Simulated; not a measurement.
Density-of-states calculation of Li2MgAl2Cu9Si2 (part 1 of 2)

- system: Li2MgAl2Cu9Si2 (P1, 16 atoms in the cell)
- method: DFT PBE, scalar-relativistic, plane waves, PAW, no spin polarisation

The structure was built on a prototype by a generator; it need not be a known phase. It belongs to a series of runs on one base structure; here: elements placed on the hcp lattice with unlike neighbours, relaxed. Figures and captions count atoms from 1; the log counts them from 0 in places.

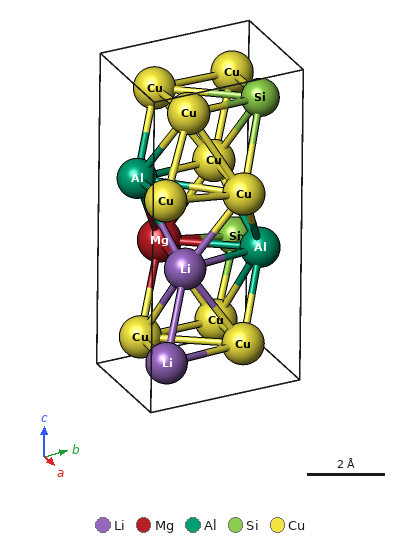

*The input geometry (ball-and-stick view of the cell of the calculation, seen slightly off an axis). An atom can appear more than once, as a periodic image.*

**Input**
```yaml
crystal:
  lattice:
    - [2.67398, -4.521717, 0.108701]
    - [2.779629, 4.583554, -0.094621]
    - [0.021041, -0.188521, 8.433666]
  atoms:
    - { symbol: Li, position: [0.8163067801, 0.1700450743, 0.1123731518] }
    - { symbol: Li, position: [0.6461516481, 0.3499491167, 0.3702205605] }
    - { symbol: Mg, position: [0.1465622914, 0.3585408952, 0.3832562026] }
    - { symbol: Al, position: [0.3376003937, 0.1338279769, 0.6361457113] }
    - { symbol: Al, position: [0.6543941924, 0.8499483579, 0.3885758305] }
    - { symbol: Si, position: [0.6806066441, 0.8300011581, 0.8780270301] }
    - { symbol: Si, position: [0.1603487592, 0.8617352929, 0.3457481971] }
    - { symbol: Cu, position: [0.3249258147, 0.1729083224, 0.11894917] }
    - { symbol: Cu, position: [0.8288667232, 0.147103076, 0.6400348046] }
    - { symbol: Cu, position: [0.3449999041, 0.6728878278, 0.1233622319] }
    - { symbol: Cu, position: [0.3714403544, 0.6356360231, 0.6462679823] }
    - { symbol: Cu, position: [0.8309983717, 0.6783159145, 0.1240177888] }
    - { symbol: Cu, position: [0.8712447195, 0.6565327791, 0.6149428962] }
    - { symbol: Cu, position: [0.6672841823, 0.3544093366, 0.8742587974] }
    - { symbol: Cu, position: [0.1490845914, 0.3132413716, 0.8789853199] }
    - { symbol: Cu, position: [0.177859173, 0.8234425078, 0.8806772007] }
basis:
  ecutwfc: 420
kpoints:
  mp_grid: { grid: [8, 7, 4] }
hamiltonian:
  xc: pbe
scf:
  occupations: { method: gaussian, width: 0.1 }
  n_extra_bands: 8
output:
  forces: true
  stress: true
  eigenvalues: true
  populations: true
  dos:
    method: { smearing: { sigma: 0.1, scheme: gaussian } }
    projected: true
    de: 0.02
  write_density: true
  write_potential: true
  elf: true
  volumetric_format: npy
```

Run as:
```bash
dft run input.yaml --threads 4 --pin off --max-ram 9216MiB --backend cpu --events-out ev --progress --plain --runs-dir out
```

**What the program printed**
```
scf.n_extra_bands = 8 over 101 filled bands (N_el = 201.0): the run solves 109 bands
Engine: dft, aarch64-unknown-linux-gnu
Pseudopotentials: kind: paw
Pseudopotential: Li, paw, valence charge 3, recommended cutoff 420 eV (normal), Li.paw
Pseudopotential: Mg, paw, valence charge 10, recommended cutoff 420 eV (normal), Mg.paw
Pseudopotential: Al, paw, valence charge 3, recommended cutoff 420 eV (normal), Al.paw
Pseudopotential: Si, paw, valence charge 4, recommended cutoff 420 eV (normal), Si.paw
Pseudopotential: Cu, paw, valence charge 19, recommended cutoff 420 eV (normal), Cu.paw
Functional definition: PBE
  parameter kappa = 0.804
  parameter beta = 0.06672455060314922
  exchange = pbe_x(kappa = kappa, mu = beta*pi^2/3)
  correlation = pbe_c(beta = beta)
Crystal: 16 atoms, lattice volume = 209.260 Å³
Basis set: ecut = 420 eV, 4081 PW (Γ), exchange–correlation on 72×72×120 points (8 copies of the dense FFT grid, shifted against one another)
Bands: 109, of which v1, the nominal top of the filled ones, is band 101 counted from 1 (100 counted from 0)
Symmetry: 1 space group operations
Space group: P1 (ITA 1), of the structure as read, at distance tolerance 5.9e-5 Å
k-points: 114 of 224 (time reversal used)
Non-local potential: Li, projectors of the file, l = 0: 3, l = 1: 2, l = 2: 1
Non-local potential: Mg, projectors of the file, l = 0: 3, l = 1: 2, l = 2: 1
Non-local potential: Al, projectors of the file, l = 0: 2, l = 1: 2, l = 2: 1
Non-local potential: Si, projectors of the file, l = 0: 2, l = 1: 2, l = 2: 2
Non-local potential: Cu, projectors of the file, l = 0: 3, l = 1: 2, l = 2: 3, l = 3: 1
PAW form: soft (Blöchl's): semilocal exchange-correlation on the pseudo side does not see the compensation charge
PAW one-centre angular grid: Li, 110 points (default); XC on 64 Gauss nodes
PAW one-centre angular grid: Mg, 110 points (default); XC on 64 Gauss nodes
PAW one-centre angular grid: Al, 110 points (default); XC on 64 Gauss nodes
PAW one-centre angular grid: Si, 110 points (default); XC on 64 Gauss nodes
PAW one-centre angular grid: Cu, 590 points (default); XC on 64 Gauss nodes
Initial density: superposition of atomic densities (neutral atoms: chi_scale 0, normalization atom), corrected by the library's trained network
Initial wavefunctions: pseudopotential atomic-orbital guess
Functional: x = pbe(κ = 0.804, μ = 0.2195149727645171), c = pbe(β = 0.06672455060314922)
SCF iter   1: F=—  HF=-64307.523881 eV  |F-HF|=—  |Δ(HF+E_count)|=         —  Δρ=3.00e-3  dr2=2.45e-2  ethr=1.77e-3  ⟨swp⟩=5.1  Hψ=41440  notcnv=0
preconditioner: auto → Kerker (q_TF=auto, 2.710 Å⁻¹)  [metal: Δε(μ)=0.005 eV  Ē_g=5.489 eV  σ=0.100 eV  W_gap=0.03  n_scr=68 (ndim 8)  ℏωp=27.8 eV  f_vac=0.000  D(μ)=4.64/eV (n_scr^D=28)]
SCF iter   2: F=—  HF=-64307.526712 eV  |F-HF|=—  |Δ(HF+E_count)|=   2.83e-3  Δρ=1.31e-3  dr2=7.77e-3  ethr=1.22e-5  ⟨swp⟩=2.1  Hψ=21978  notcnv=0
SCF iter   3: F=—  HF=-64307.526001 eV  |F-HF|=—  |Δ(HF+E_count)|=   7.11e-4  Δρ=1.15e-3  dr2=4.29e-3  ethr=3.86e-6  ⟨swp⟩=2.0  Hψ=18050  notcnv=0
SCF iter   4: F=—  HF=-64307.525312 eV  |F-HF|=—  |Δ(HF+E_count)|=   6.88e-4  Δρ=2.34e-4  dr2=2.77e-4  ethr=2.13e-6  ⟨swp⟩=2.0  Hψ=18030  notcnv=0
SCF iter   5: F=—  HF=-64307.525279 eV  |F-HF|=—  |Δ(HF+E_count)|=   3.32e-5  Δρ=1.51e-4  dr2=4.57e-5  ethr=1.38e-7  ⟨swp⟩=2.0  Hψ=18686  notcnv=0
SCF iter   6: F=—  HF=-64307.525422 eV  |F-HF|=—  |Δ(HF+E_count)|=   1.43e-4  Δρ=1.11e-4  dr2=1.82e-5  ethr=2.27e-8  ⟨swp⟩=2.0  Hψ=22736  notcnv=0
SCF iter   7: F=—  HF=-64307.525419 eV  |F-HF|=—  |Δ(HF+E_count)|=   3.24e-6  Δρ=2.30e-5  dr2=1.94e-6  ethr=9.04e-9  ⟨swp⟩=2.0  Hψ=22615  notcnv=0
SCF iter   8: F=—  HF=-64307.525419 eV  |F-HF|=—  |Δ(HF+E_count)|=   4.00e-8  Δρ=1.81e-5  dr2=8.47e-7  ethr=9.64e-10  ⟨swp⟩=2.0  Hψ=18153  notcnv=0
SCF iter   9: F=—  HF=-64307.525419 eV  |F-HF|=—  |Δ(HF+E_count)|=   6.89e-8  Δρ=1.22e-5  dr2=2.51e-7  ethr=4.22e-10  ⟨swp⟩=2.0  Hψ=18019  notcnv=0
SCF iter  10: F=-64307.525419 eV  HF=-64307.525419 eV  |F-HF|=2.58e-8  |Δ(HF+E_count)|=   5.03e-8  Δρ=2.83e-6  dr2=3.28e-8  ethr=4.98e-11  ⟨swp⟩=10.0  Hψ=89382  notcnv=0
SCF 1 converged in 10 iterations: F = -64307.525419 eV  dr2 = 3.28e-8
  greatest PAW one-centre occupation: 1.000 electrons in one spin orbital (limit 2), on the Cu atom at site 12 (counted from 0), in its partial waves of l = 0
```

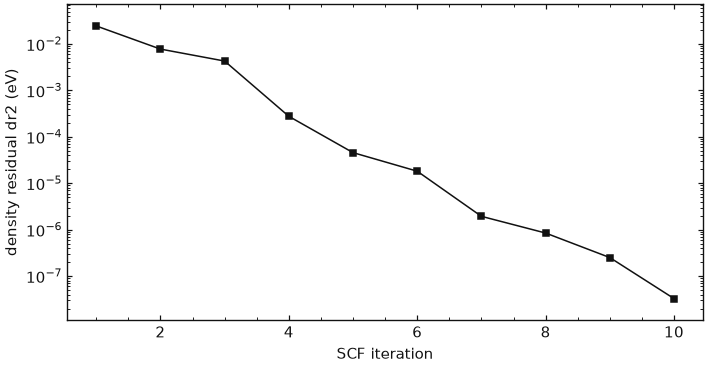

*Convergence of the self-consistent field: density residual dr2 against the SCF iteration.*

The residual falls at every step.

```
SCF converged after 10 iterations
Free energy (F): -64307.525419 eV
Harris-Foulkes:  -64307.525419 eV  (|F-HF|=2.58e-8)
Internal energy: -64307.502172 eV  (E = F + TS)
E sigma→0 (E₀):  -64307.513795 eV
Entropy (-TS):   -0.023247 eV (-1.453 meV/atom)
Fermi energy:    12.333165 eV
--- Per-component energies (eV) ---
  E_band       = -4355.185285
  E_kinetic    = 2947.571131
  E_local      = -52410.014480  (includes V_loc(G=0)·N_el)
  E_nonlocal   = 3604.875710
  E_hartree    = 23444.844896
  E_xc         = -1048.506740
  E_vxc        = -1259.617788  (∫ρ·V_xc dr)
  E_paw        = -17257.818282  (= ΣΔE_a)
  E_vpaw       = -4127.669746  (= ΣTr[D̂ρ^β])
  E_aug_tail   = 0.002526  (compensation charges beyond the density's cutoff)
  E_ewald      = -23588.456932
  E_smearing   = -0.023247  (= −TS)
  E_closure    = -0.000000  (closes the sum)
  Σ components = -64307.525419   (vs F -64307.525419, Δ=0.00e0)
--- Forces (eV/Å), atoms counted from 1 ---
  atom   1  Li     0.00626739    -0.00183820     0.04668224
  atom   2  Li     0.00234879    -0.02819262    -0.01258964
  atom   3  Mg    -0.03930316     0.01459263    -0.03635746
  atom   4  Al     0.00382275    -0.02839448    -0.07626887
  atom   5  Al     0.05222532     0.03316565    -0.04001110
  atom   6  Si    -0.02356911    -0.00433132     0.04361219
  atom   7  Si     0.00387565     0.01538036     0.02442314
  atom   8  Cu     0.02557501    -0.00796814     0.01601185
  atom   9  Cu     0.00314031     0.00888588    -0.03865225
  atom  10  Cu     0.00202220     0.01691651     0.01758915
  atom  11  Cu     0.00377182     0.02110655    -0.01069134
  atom  12  Cu    -0.01149943     0.00252265     0.02340718
  atom  13  Cu    -0.01692819    -0.00447610    -0.01473946
  atom  14  Cu    -0.00220008    -0.00864518     0.01501107
  atom  15  Cu     0.00387891    -0.02286971     0.03340615
  atom  16  Cu    -0.01342266    -0.00584980     0.00911637
  max |Σ_I F_I| component: 5.08e-5 eV/Å
--- Stress (GPa, compression-positive) ---
       -0.421796      -0.364429      -0.063942
       -0.364429       0.073632       0.350424
       -0.063942       0.350424       0.608511
  P = ⅓ Tr σ = 0.0868 GPa (0.868 kbar)
--- Band table (eV; the first three rows and the last of 114) ---
  k-point 0: bands = ["-100.8340", "-100.8273", "-100.7113", "-100.6558", "-100.6435", "-100.5521", "-100.5130", "-100.4923", "-100.4084", "-63.1248", "-58.2650", "-58.2270", "-58.2120", "-58.1948", "-58.1572", "-58.1501", "-58.1351", "-58.1075", "-58.0505", "-58.0461", "-58.0337", "-58.0266", "-57.9948", "-57.9687", "-57.9649", "-57.9520", "-57.9441", "-57.9247", "-57.9076", "-57.8987", "-57.8726", "-57.8619", "-57.8389", "-57.8184", "-57.8147", "-57.7655", "-57.7377", "-33.4852", "-33.2525", "-29.9023", "-29.8797", "-29.8613", "1.6431", "2.8865", "4.4631", "6.3441", "7.0927", "7.1826", "7.4809", "7.4989", "7.5977", "7.7470", "7.8389", "7.9212", "7.9955", "8.0893", "8.1578", "8.2210", "8.2774", "8.3400", "8.4169", "8.5422", "8.5952", "8.6496", "8.7064", "8.7176", "8.8511", "9.0030", "9.0296", "9.1060", "9.2211", "9.2520", "9.3183", "9.3560", "9.3907", "9.4058", "9.4522", "9.4851", "9.5201", "9.5485", "9.6256", "9.6483", "9.6798", "9.7582", "9.7739", "9.8302", "9.8745", "10.0221", "10.0475", "10.0734", "10.0927", "10.1662", "10.2697", "10.3161", "10.4558", "10.6365", "10.8849", "11.0549", "11.1846", "11.4650", "11.6226", "11.8502", "12.3508", "12.4036", "13.1030", "13.5449", "13.9373", "14.2804", "14.5226"]
  k-point 1: bands = ["-100.8340", "-100.8273", "-100.7113", "-100.6558", "-100.6435", "-100.5521", "-100.5130", "-100.4923", "-100.4084", "-63.1248", "-58.2650", "-58.2270", "-58.2120", "-58.1948", "-58.1572", "-58.1501", "-58.1351", "-58.1075", "-58.0505", "-58.0461", "-58.0337", "-58.0266", "-57.9948", "-57.9687", "-57.9649", "-57.9520", "-57.9441", "-57.9247", "-57.9076", "-57.8987", "-57.8726", "-57.8619", "-57.8389", "-57.8184", "-57.8147", "-57.7655", "-57.7377", "-33.4852", "-33.2525", "-29.9023", "-29.8797", "-29.8613", "1.7518", "2.5836", "4.8423", "6.3769", "6.9999", "7.2316", "7.3474", "7.5050", "7.5941", "7.7584", "7.8316", "7.9042", "7.9653", "8.0216", "8.1855", "8.2355", "8.2831", "8.3235", "8.3804", "8.5188", "8.5833", "8.6368", "8.7729", "8.8113", "8.8883", "8.9920", "9.0129", "9.0912", "9.1533", "9.2236", "9.2956", "9.3364", "9.3692", "9.4040", "9.4488", "9.4665", "9.5318", "9.5552", "9.6063", "9.6388", "9.6964", "9.7337", "9.7746", "9.8453", "9.9360", "9.9774", "10.0286", "10.0761", "10.1304", "10.1581", "10.2662", "10.2958", "10.3754", "10.5497", "10.8000", "10.9454", "11.1048", "11.4969", "11.6366", "11.8839", "12.3978", "12.7091", "13.5894", "13.8254", "14.1676", "14.4788", "14.8815"]
```

The PBE single point behind this (16 atoms in its input) took 2 min of wall time on 4 threads of Arm Neoverse V2, with a peak memory of 2.1 GiB. The host was shared, and the program was a development build.
